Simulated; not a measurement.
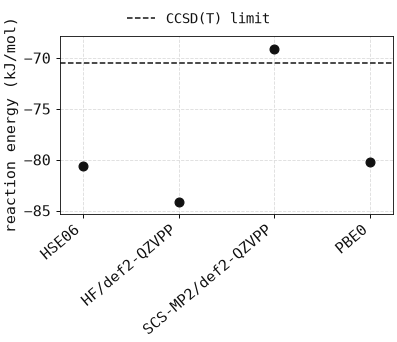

Electronic reaction energy of CH₄Cl₂OSn (C[O][SnH]([Cl])[Cl]) + HBr (Br) → SnHBrCl₂ ([Cl][SnH]([Cl])[Br]) + CH₄O (CO) (SMILES in brackets) at several levels (functionals in def2-TZVPP unless a basis is named), isolated molecules at PBE0-D4 triple-zeta geometries, minima by their frequencies, no zero-point or thermal terms. The line is frozen-core CCSD(T) at the basis limit (MP2 extrapolated from triple and quadruple zeta, plus CCSD(T) less MP2 in a smaller set). The distance of SCS-MP2/def2-QZVPP to the limit includes basis error. Core potentials past Kr. The limit lies 6.0 kJ/mol from CCSD(T)/def2-TZVPP, so the line itself is uncertain by a part of that.

What do zero-point energy and temperature add?

Answer. Zero-point change 11.7 kJ/mol; at 298.15 K and 1 bar the CCSD(T) limit plus thermal terms gives an enthalpy of reaction of −60.7 and a free energy of −64.7 kJ/mol (harmonic PBE0-D4 modes, ideal gas).

Give the values.

Answer.
| level | kJ/mol | less CCSD(T) limit |
| --- | --- | --- |
| HSE06 | −80.6 | −10.1 |
| HF/def2-QZVPP | −84.1 | −13.6 |
| SCS-MP2/def2-QZVPP | −69.1 | 1.4 |
| PBE0 | −80.3 | −9.7 |
| CCSD(T) limit | −70.5 | 0.0 |

Known limits of this run: no scalar relativity up to krypton; outer-core shells are correlated without core-valence functions, which makes the correlated values less sure; spin-orbit coupling is left out, and with Sn it can shift these values; one conformer of each flexible molecule.
